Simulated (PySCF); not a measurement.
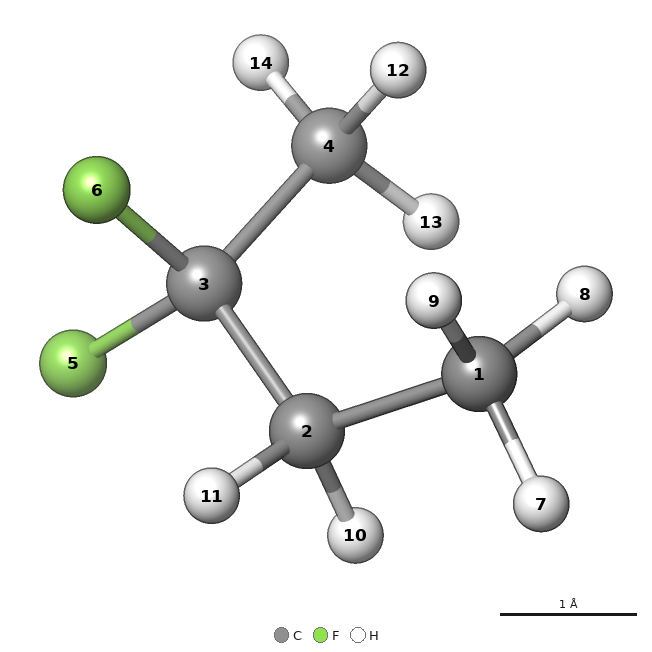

Orthographic view with a scale bar. Geometry: a frame of a GFN2-xTB molecular-dynamics simulation, not a minimum.

Give an XYZ file in the frame of the picture: x to the right, y up, z towards the viewer, origin at the mean of the atomic positions.

```xyz
14
C4H8F2
C    1.06  -0.51   1.11
C   -0.22  -0.93   0.32
C   -0.97   0.16  -0.39
C   -0.05   1.18  -1.09
F   -1.94  -0.43  -1.25
F   -1.77   0.85   0.38
H    1.51  -1.47   1.45
H    1.83   0.08   0.55
H    0.72   0.03   1.99
H    0.14  -1.70  -0.33
H   -0.92  -1.41   1.00
H    0.46   1.74  -0.29
H    0.70   0.62  -1.66
H   -0.56   1.79  -1.78
```

Cost: the PBE0/pcSseg-1 NMR shielding run behind this (14 atoms in its input) needed 34 s (wall time) on one thread (processor not recorded).
